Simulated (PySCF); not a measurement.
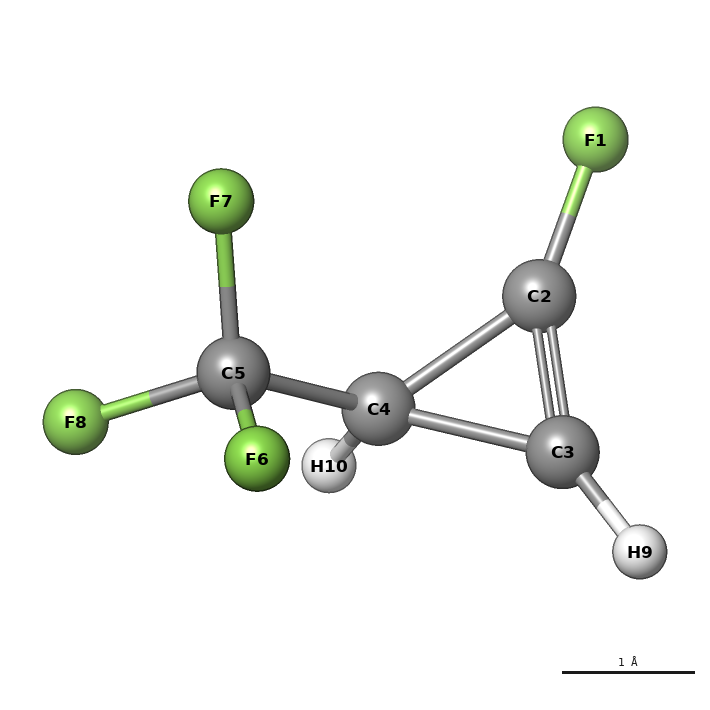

The view is orthographic, and the bar gives the scale. Geometry: an image of a reaction path computed with GFN2-xTB, not a minimum.

Write Cartesian coordinates in Å in the frame of the picture: x to the right, y up, z towards the viewer, origin at the mean of the atomic positions.

```xyz
10
C4H2F4
F    1.61   1.80  -0.83
C    1.18   0.61  -0.51
C    1.36  -0.57  -0.02
C   -0.04  -0.24  -0.53
C   -1.14   0.03   0.47
F   -0.96  -0.62   1.63
F   -1.23   1.33   0.79
F   -2.33  -0.34   0.01
H    1.95  -1.33   0.44
H   -0.41  -0.67  -1.46
```

Timing: the PBE0/pcSseg-1 NMR shielding run behind this (10 atoms in its input) needed 33 s of wall time on one thread (processor not recorded).
